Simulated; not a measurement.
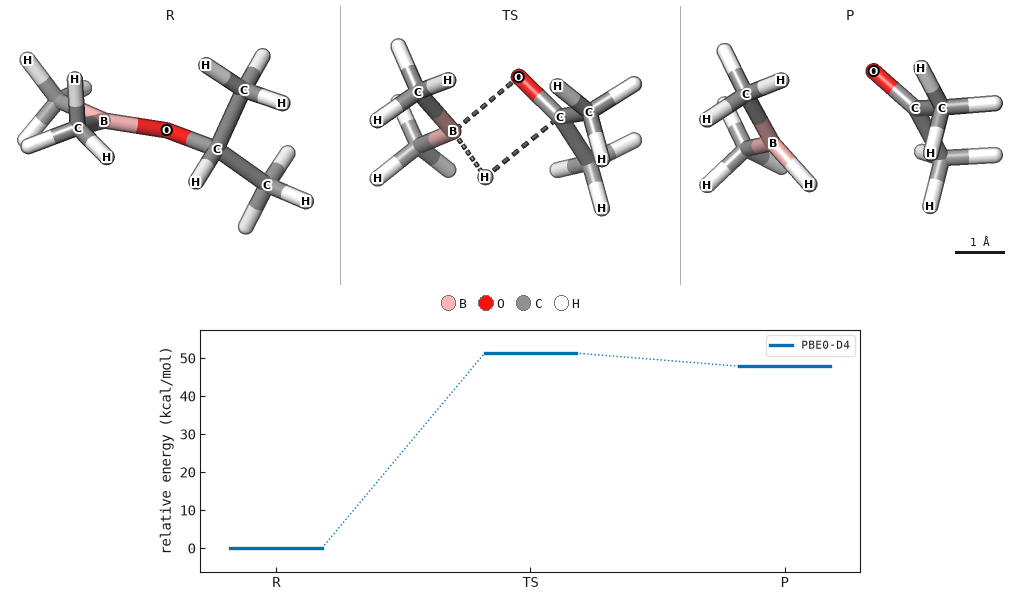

A reaction step of C5H13BO, with its energy diagram. A stick model, seen from a free direction. Dashed sticks mark bonds that form or break.

Stationary points at PBE0-D4/def2-TZVP, single-point energies with PBE0-D4 (def2-TZVPP where no basis is named). The energies are electronic, without zero-point or thermal terms, and both ends are the relaxed geometries reached downhill from the saddle, with any fragments still in contact.

Describe the step and its energetics.

Answer. Counted by bonded pieces, R holds C₅H₁₃BO and P holds C₂H₇B + C₃H₆O. From R over the saddle to P, a bond forms: B–H (2.64 → 1.23 → 1.21 Å). Bonds break: B–O (1.36 → 1.84 → 2.66 Å), C–H (1.10 → 2.07 → 2.80 Å). The saddle has one imaginary mode, 247i cm⁻¹. With PBE0-D4 the barrier is 51.3 kcal/mol from R and 3.4 kcal/mol from P, and P lies 47.9 kcal/mol above R. By Pauling bond orders of the changing bonds the saddle lies closer to P, the higher end, as Hammond's postulate suggests.

Time and hardware: 5 timed runs behind this (inputs of 20 atoms) took 14 s to 6 min of wall time each (median 16 s), on one NVIDIA H100 GPU, with 2 threads (processor not recorded). Some GPUs were shared, so the times are rough. The program was a development build.
